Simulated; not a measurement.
# Simulated STM of Hf(0001)-(2x1)-Si surface alloy, part 2 of 3

Wanted: filled- and empty-state images of Hf(0001)-(2x1)-Si surface alloy.

Plane-wave DFT, PBE, built-in PAW (the session's first sound run).

So far, work function, upper face (eV): step 2 (relaxing the slab) 3.92.

## 3. Images and spectra

This step: plane-wave DFT, PBE, built-in PAW; Tersoff-Hamann images.

In the Tersoff-Hamann model the current follows the density of the states between the Fermi level and the bias, at the tip's place. That density is a faint tail, so the mesh is dense, empty bands are added and converged tightly, and narrow windows give the spectrum.

Input file input.yaml:

```yaml
crystal:
  lattice:
    - [6.4, 0.0, 0.0]
    - [1.6, 2.7712812921, 0.0]
    - [0.0, 0.0, 24.8936]
  atoms:
    - { symbol: Hf, position: [0.33333333, 0.66666667, 0.3414532249] }
    - { symbol: Hf, position: [0.83333333, 0.66666667, 0.3414532249] }
    - { symbol: Hf, position: [0.0, 0.0, 0.4431339782] }
    - { symbol: Hf, position: [0.5, 0.0, 0.4431339782] }
    - { symbol: Hf, position: [0.3351701795, 0.6648298205, 0.5517604677] }
    - { symbol: Hf, position: [0.83697534, 0.66302466, 0.5434076532] }
    - { symbol: Hf, position: [-0.0495952991, 0.0495952991, 0.6418830084] }
    - { symbol: Si, position: [0.5260544843, -0.0260544843, 0.6373393871] }
kpoints:
  mp_grid: { grid: [12, 24, 1] }
hamiltonian:
  xc: pbe
scf:
  occupations: { method: fermi_dirac, width: 0.05 }
  convergence: { dr2_threshold: 1.0e-09 }
  n_extra_bands: 18
efield:
  axis: 3
  dipole_correction: true
  ramp_position: 0.97
  ramp_width: 0.06
output:
  band_densities:
    - { e_range: [-0.3, 0] }
    - { e_range: [-1.0, 0] }
    - { e_range: [-2.0, 0] }
    - { e_range: [0, 0.3] }
    - { e_range: [0, 1.0] }
    - { e_range: [0, 2.0] }
    - { e_range: [-2.0, -1.8] }
    - { e_range: [-1.8, -1.6] }
    - { e_range: [-1.6, -1.4] }
    - { e_range: [-1.4, -1.2] }
    - { e_range: [-1.2, -1.0] }
    - { e_range: [-1.0, -0.8] }
    - { e_range: [-0.8, -0.6] }
    - { e_range: [-0.6, -0.4] }
    - { e_range: [-0.4, -0.2] }
    - { e_range: [-0.2, 0.0] }
    - { e_range: [0.0, 0.2] }
    - { e_range: [0.2, 0.4] }
    - { e_range: [0.4, 0.6] }
    - { e_range: [0.6, 0.8] }
    - { e_range: [0.8, 1.0] }
    - { e_range: [1.0, 1.2] }
    - { e_range: [1.2, 1.4] }
    - { e_range: [1.4, 1.6] }
    - { e_range: [1.6, 1.8] }
    - { e_range: [1.8, 2.0] }
  band_residual_tolerance: 0.0001
  dos: { projected: true, e_range: [-5, 4] }
  write_potential: true
  write_density: true
  volumetric_format: npy
```

Run with:

```bash
> dft run input.yaml --threads 4 --pin off --max-ram 6144MiB --backend cpu --events-out ev --progress --plain --runs-dir out
```

Numbers of over 12 decimals in the logs are rounded to 6 here.

The log of the run:

```text
[...]
Crystal: 8 atoms, lattice volume = 441.518 Å³
Basis set: ecut = 420 eV, 8707 PW (Γ)
Bands: 111, of which v1, the nominal top of the filled ones, is band 93 counted from 1 (92 counted from 0)
Symmetry: 2 space group operations
[...]
k-points: 85 of 288 (time reversal used)
[...]
SCF iter   1: F=—  HF=-110682.297535 eV  |F-HF|=—  |Δ(HF+E_count)|=         —  Δρ=6.40e-3  dr2=3.48e0  ethr=1.77e-3  p=-0.015 e·Å  D=-6.31e-3 V/Å  ΔV_dip=0.16 eV  dr2_dipole=1.36e-1  V_vac-E_F(+/−)=4.59/4.43 eV  ⟨swp⟩=6.5  Hψ=30742  notcnv=0  defer=121
[...]
SCF iter  12: F=-110682.166201 eV  HF=-110682.166201 eV  |F-HF|=2.62e-10  |Δ(HF+E_count)|=   1.91e-9  Δρ=2.22e-7  dr2=5.01e-10  ethr=1.00e-12  p=0.048 e·Å  D=1.97e-2 V/Å  ΔV_dip=-0.49 eV  dr2_dipole=2.57e-12  V_vac-E_F(+/−)=3.90/4.39 eV  ⟨swp⟩=16.4  Hψ=42437  notcnv=0
SCF 1 converged in 12 iterations: F = -110682.166201 eV  dr2 = 5.01e-10
[...]
NSCF: frozen V_eff on 85 k-points
efield: sawtooth ramp at fractional position 0.9700 (kept from the solve that this one continues, or follows in the run), width 0.0600; the density the first Hamiltonian is built on has a dipole p = 0.048 e·Å; the dipole correction subtracts the counter field D = 1.97e-2 V/Å, which shifts the + side's vacuum level by -0.49 eV against the − side's; the planar-averaged density in the ramp window peaks in size at 4.1e-7 e/Å³
[...]
SCF converged after 12 iterations
Free energy (F): -110682.166201 eV
[...]
Internal energy: -110682.070583 eV  (E = F + TS)
E sigma→0 (E₀):  -110682.118392 eV
Entropy (-TS):   -0.095618 eV (-11.952 meV/atom)
Fermi energy:    4.948111 eV
Dipole field:    D = 0.019710 V/Å  (p = 0.048092 e·Å, saw-weighted, corrected)
Work function:   Φ+ = 3.8991 eV   Φ− = 4.3897 eV
[...]
--- Band table (eV; the first three rows and the last of 85) ---
  k-point 0: bands = [... 89 lower, 4.8825, 5.1206, 5.2686, 5.3643, 5.6892, 5.9766, 6.0379, 6.1296, ... 14 higher]
  k-point 1: bands = [... 89 lower, 4.8711, 5.1106, 5.2248, 5.3507, 5.6410, 5.8729, 6.0316, 6.0914, ... 14 higher]
  k-point 2: bands = [... 89 lower, 4.8236, 5.0584, 5.1180, 5.2779, 5.5157, 5.7538, 5.8536, 5.9330, ... 14 higher]
  k-point 84: bands = [... 89 lower, 4.0634, 4.2574, 4.2626, 4.3951, 4.5102, 5.1236, 5.1268, 5.1768, ... 14 higher]
--- Band densities, each state counted as filled ---
  window                                       electrons  max residual (eV)  cut levels
  e_range: [-0.3, 0]                            3.138889             2.3e-6           0
  e_range: [-1, 0]                              9.597222             2.3e-6           0
  e_range: [-2, 0]                             17.138889             2.3e-6           0
  e_range: [0, 0.3]                             3.284722             9.2e-6           0
  e_range: [0, 1]                              10.986111             4.7e-5           0
  e_range: [0, 2]                              20.243056             5.5e-6           0
  e_range: [-2, -1.8]                           1.243056             1.1e-6           0
  e_range: [-1.8, -1.6]                         1.041667             9.4e-7           0
  e_range: [-1.6, -1.4]                         1.076389             1.0e-6           0
  e_range: [-1.4, -1.2]                         2.118056             1.1e-6           0
  e_range: [-1.2, -1]                           2.062500             1.0e-6           0
  e_range: [-1, -0.8]                           2.243056             1.1e-6           0
  e_range: [-0.8, -0.6]                         1.722222             9.6e-7           0
  e_range: [-0.6, -0.4]                         1.465278             1.0e-6           0
  e_range: [-0.4, -0.2]                         1.958333             1.2e-6           0
  e_range: [-0.2, 0]                            2.208333             2.3e-6           0
  e_range: [0, 0.2]                             2.465278             9.2e-6           0
  e_range: [0.2, 0.4]                           1.958333             9.5e-6           0
  e_range: [0.4, 0.6]                           2.076389             4.7e-5           0
  e_range: [0.6, 0.8]                           2.083333             9.0e-6           0
  e_range: [0.8, 1]                             2.402778             9.5e-6           0
  e_range: [1, 1.2]                             2.145833             1.4e-5           0
  e_range: [1.2, 1.4]                           1.729167             6.1e-6           0
  e_range: [1.4, 1.6]                           1.451389             3.4e-6           0
  e_range: [1.6, 1.8]                           2.069444             2.6e-6           0
  e_range: [1.8, 2]                             1.861111             2.4e-6           0
```

It took 5.1 min on 4 threads of Arm Neoverse V2, shared host; peak memory 4.2 GiB; 20 min of CPU time.

In the SCF lines HF is the Harris–Foulkes energy and dr2 the Hartree energy of the density residual, in eV; the loop may stop once dr2 is under the threshold and the program's other checks hold. Hψ counts applications of the Hamiltonian.

This step gave:

```
energy at zero smearing        : -110682.1184 eV
work function, upper face      : 3.899 eV
work function, lower face      : 4.390 eV
dipole along the normal        : 0.04809 e·Å
decay constant at -0.3 V       : 1.093 Å⁻¹
decay constant at -1 V         : 1.152 Å⁻¹
decay constant at -2 V         : 1.181 Å⁻¹
decay constant at +0.3 V       : 0.9903 Å⁻¹
decay constant at +1 V         : 0.9372 Å⁻¹
decay constant at +2 V         : 0.8514 Å⁻¹
step between the vacuum levels : -0.4907 eV
```

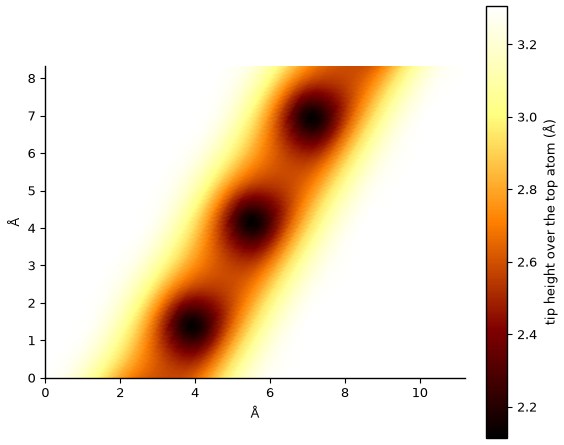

Tip height over the top atom over a1 and a2. Constant current at the density 1.392e-03 e/Å^3, sample bias +1 V. The cell is repeated, with its origin at the lower left corner.

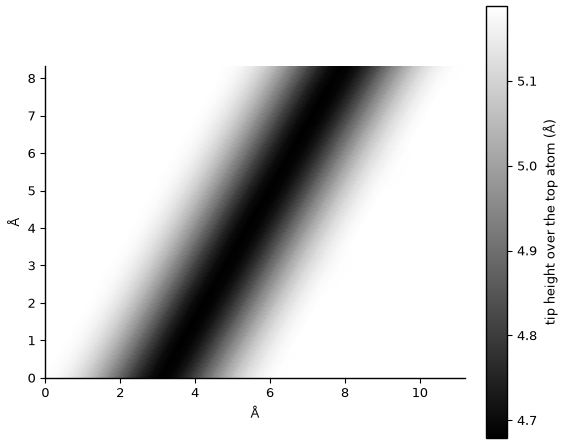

Tip height over the top atom over a1 and a2. Constant current at the density 1.010e-04 e/Å^3, sample bias +2 V. The cell is repeated, with its origin at the lower left corner.

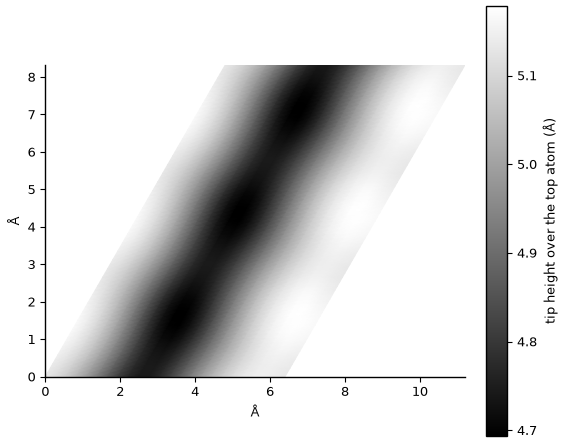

Tip height over the top atom over a1 and a2. Constant current at the density 2.703e-06 e/Å^3, sample bias -0.3 V. The cell is repeated, with its origin at the lower left corner.

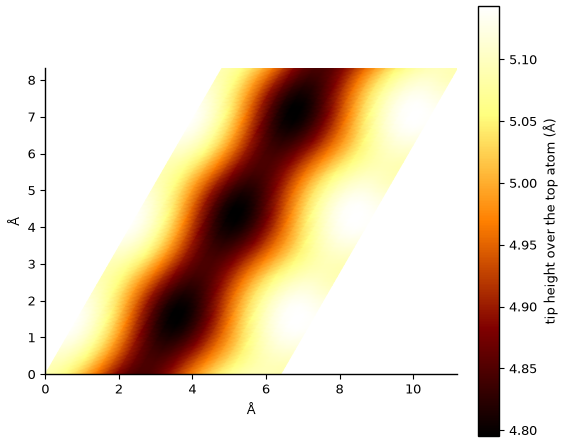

Tip height over the top atom over a1 and a2. Constant current at the density 5.293e-06 e/Å^3, sample bias -1 V. The cell is repeated, with its origin at the lower left corner.

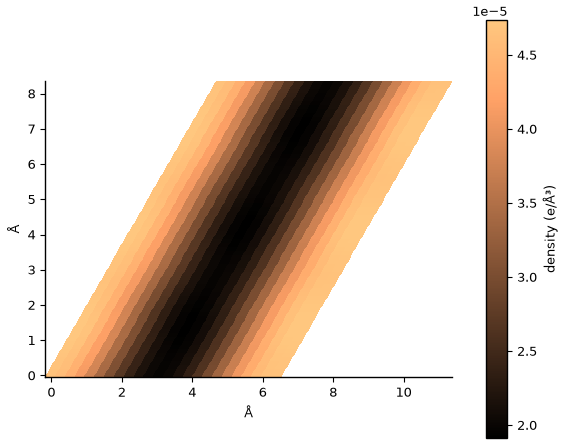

Density over a1 and a2. Constant height 5 Å over the top atom, sample bias +1 V. The cell is repeated, with its origin at the lower left corner.

Local density of states 4 A over the top atom against energy, zero at the Fermi level; values in e/(Å³ eV):

| energy (eV) | mean over the cell | over Si (atom 8) | over Hf (atom 7) |
| --- | --- | --- | --- |
| -1.90 | 1.7e-5 | 2.3e-5 | 1.2e-5 |
| -1.70 | 2.1e-5 | 2.7e-5 | 1.6e-5 |
| -1.50 | 2.2e-5 | 2.8e-5 | 1.7e-5 |
| -1.30 | 3.8e-5 | 4.6e-5 | 2.9e-5 |
| -1.10 | 1.7e-5 | 1.7e-5 | 2.0e-5 |
| -0.90 | 3.4e-5 | 3.2e-5 | 3.6e-5 |
| -0.70 | 5.2e-5 | 5.2e-5 | 5.4e-5 |
| -0.50 | 3.2e-5 | 1.8e-5 | 4.4e-5 |
| -0.30 | 5.4e-5 | 3.1e-5 | 6.7e-5 |
| -0.10 | 1.0e-4 | 5.4e-5 | 1.4e-4 |
| 0.10 | 2.2e-4 | 1.4e-4 | 3.2e-4 |
| 0.30 | 2.4e-4 | 1.5e-4 | 3.4e-4 |
| 0.50 | 1.7e-4 | 8.4e-5 | 2.8e-4 |
| 0.70 | 2.5e-4 | 9.3e-5 | 4.2e-4 |
| 0.90 | 2.4e-4 | 1.1e-4 | 3.9e-4 |
| 1.10 | 2.6e-4 | 1.0e-4 | 4.5e-4 |
| 1.30 | 2.8e-4 | 1.2e-4 | 4.7e-4 |
| 1.50 | 1.6e-4 | 1.0e-4 | 2.1e-4 |
| 1.70 | 5.1e-4 | 2.7e-4 | 7.9e-4 |
| 1.90 | 5.3e-4 | 2.5e-4 | 8.5e-4 |

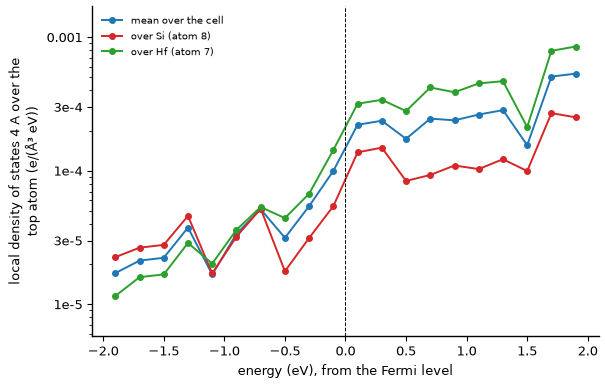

Local density of states 4 A over the top atom against energy.

States from -1 to 0 eV. Planar mean of the window's density against height over the top atom:

| height over the top atom (Å) | planar mean of the window's density (e/Å³) |
| --- | --- |
| 1.50 | 0.0127 |
| 1.75 | 0.00789 |
| 2.00 | 0.00474 |
| 2.25 | 0.00278 |
| 2.50 | 0.00161 |
| 2.75 | 9.3e-4 |
| 3.00 | 5.3e-4 |
| 3.25 | 3.0e-4 |
| 3.50 | 1.7e-4 |
| 3.75 | 9.6e-5 |
| 4.00 | 5.4e-5 |
| 4.25 | 3.0e-5 |
| 4.50 | 1.7e-5 |
| 4.75 | 9.5e-6 |
| 5.00 | 5.3e-6 |
| 5.25 | 2.9e-6 |
| 5.50 | 1.6e-6 |
| 5.75 | 9.1e-7 |
| 6.00 | 5.1e-7 |
| 6.25 | 2.8e-7 |
| 6.50 | 1.6e-7 |
| 6.75 | 8.9e-8 |
| 7.00 | 5.0e-8 |

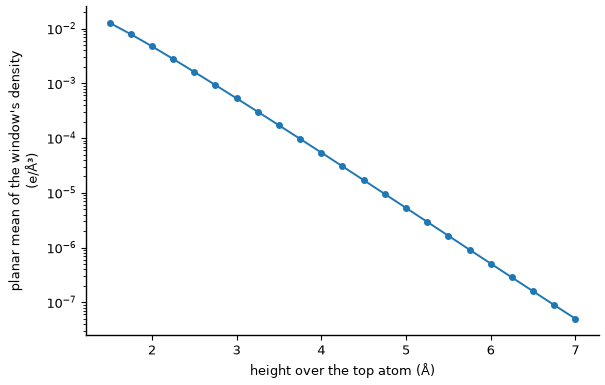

Planar mean of the window's density against height over the top atom.

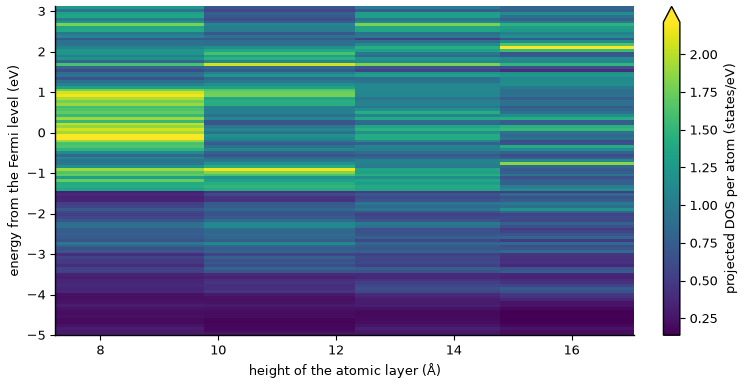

Projected DOS per atom over height of the atomic layer and energy from the Fermi level. Layers: Hf2 Hf2 Hf2 HfSi from below.

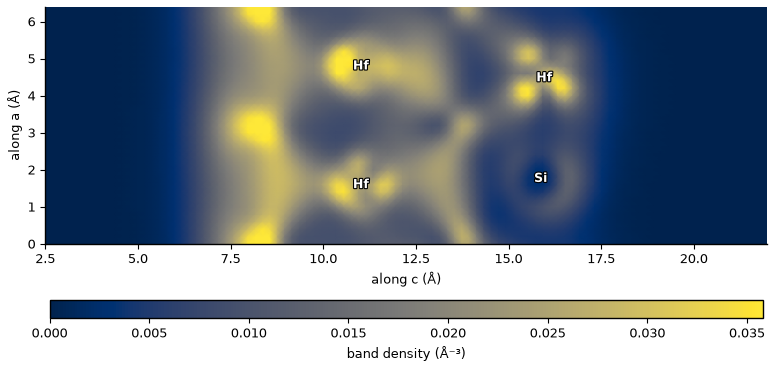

Band density in the ca plane at fractional y = 0.000, with atoms of Hf and Si within 0.2 Å of it. The map starts off the cell's origin, so that atoms lie inside it. The far vacuum is left out of the map.

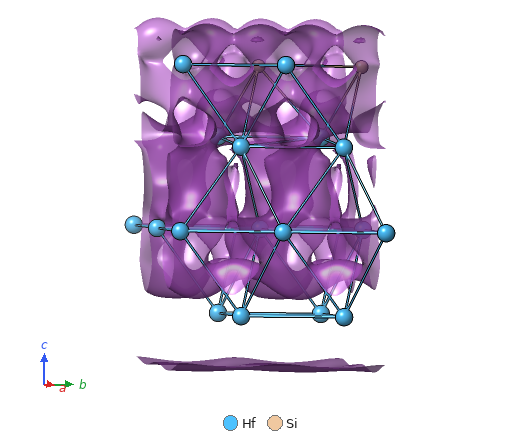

Surface of band density = 0.013 Å⁻³, which holds about 70 % of the integral of its size. 1×2×1 cells are drawn.

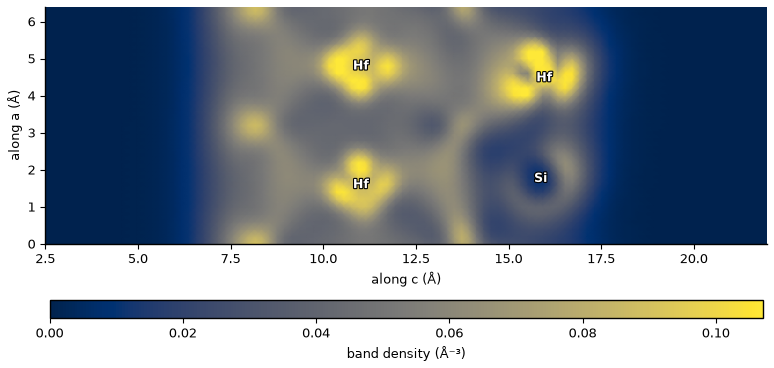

Band density in the ca plane at fractional y = 0.000, with atoms of Hf and Si within 0.2 Å of it. The map starts off the cell's origin, so that atoms lie inside it. The far vacuum is left out of the map.

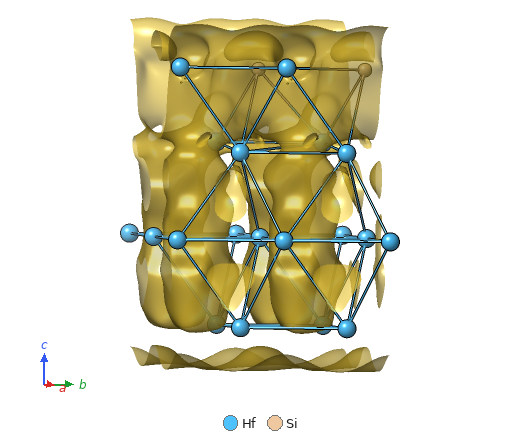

Surface of band density = 0.044 Å⁻³, which holds about 70 % of the integral of its size. 1×2×1 cells are drawn.

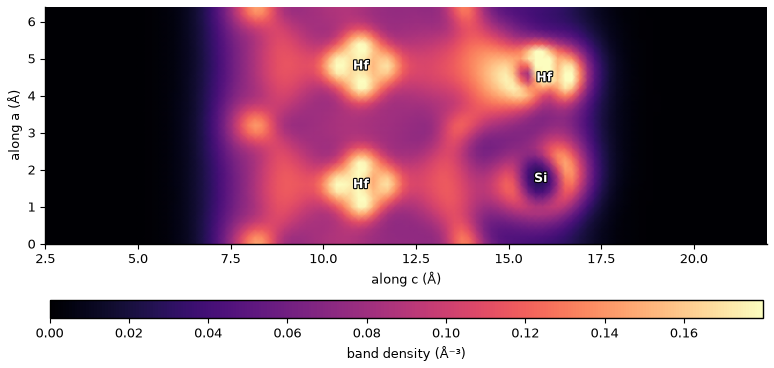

Band density in the ca plane at fractional y = 0.000, with atoms of Hf and Si within 0.2 Å of it. The map starts off the cell's origin, so that atoms lie inside it. The far vacuum is left out of the map.

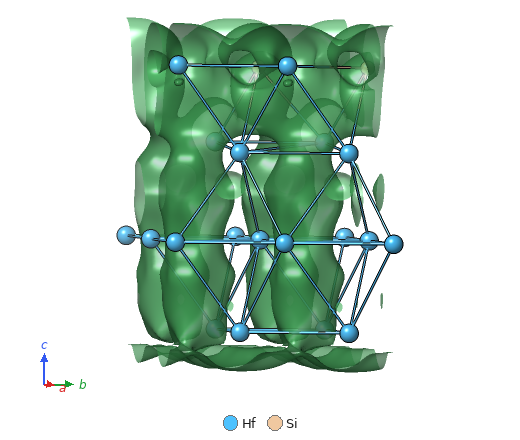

Surface of band density = 0.079 Å⁻³, which holds about 70 % of the integral of its size. 1×2×1 cells are drawn.

By hand: a state at energy E under a flat barrier decays with κ = 0.512 √(barrier in eV) Å⁻¹. For the window at +0.3 V the mean barrier is 3.90 − (+0.15) = 3.75 eV, so κ = 0.99 Å⁻¹ for states at the zone centre; the fit gives 0.99 Å⁻¹. The two agree.

Over the biases and setpoints the corrugation runs from 0.27 to 1.3 Å.

(Continued in part 3 of 3.)

[Logs are printed without paths, hosts, clocks, repeated set-up lines and the standing remarks that a program may print on its own settings, such as how far it seeks lower states.]

[Hosts, paths, dates, database ids (printed as entryN), source tags and the programs' standing remarks are cut or masked in the printed files.]
